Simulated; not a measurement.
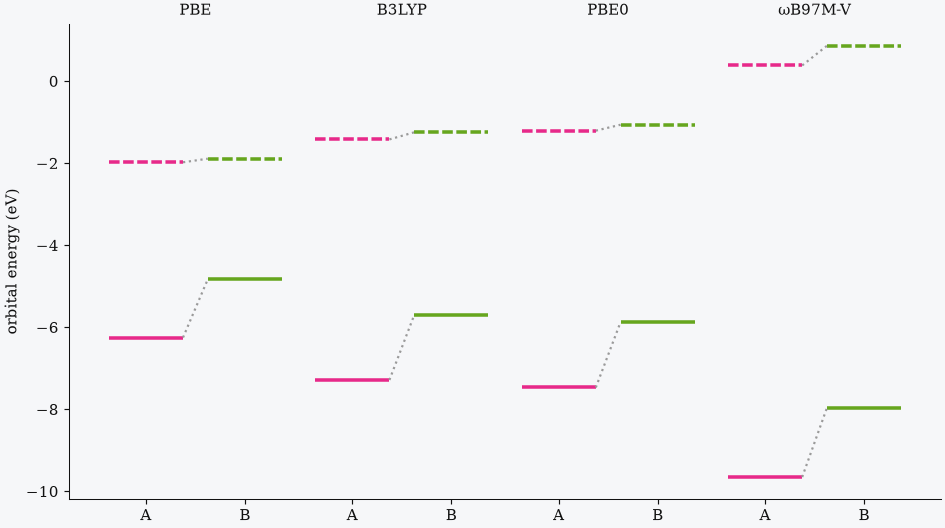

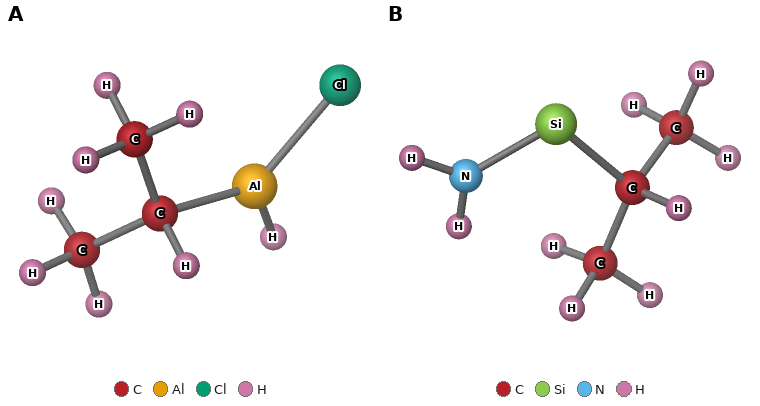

One change: A, C₃H₈AlCl (SMILES C[CH](C)[AlH][Cl]), becomes B, C₃H₉NSi (SMILES CC(C)[Si]N). AlHCl (bound through Al) on C is replaced by SiNH₂ (bound through Si). HOMO (solid) and LUMO (dashed) computed in def2-TZVPP at PBE0-D4/def2-TZVP geometries, both minima by their frequencies, gas phase. Empty levels above zero depend strongly on the basis.

> What does the change do to HOMO and LUMO?

PBE: the HOMO rises by 1.42 eV, the LUMO rises by 0.09 eV, and the separation goes from 4.27 to 2.94 eV. B3LYP: the HOMO rises by 1.58 eV, the LUMO rises by 0.17 eV, and the separation goes from 5.87 to 4.46 eV. PBE0: the HOMO rises by 1.60 eV, the LUMO rises by 0.14 eV, and the separation goes from 6.26 to 4.81 eV. ωB97M-V: the HOMO rises by 1.69 eV, the LUMO rises by 0.48 eV, and the separation goes from 10.04 to 8.83 eV.

> Do the functionals agree on the effect?

They agree on the direction for both levels; the HOMO shift lies between 1.42 and 1.69 eV and the LUMO shift between 0.09 and 0.48 eV, while the separations themselves differ by up to 5.9 eV between functionals.

Caveats: one conformer of each flexible molecule.
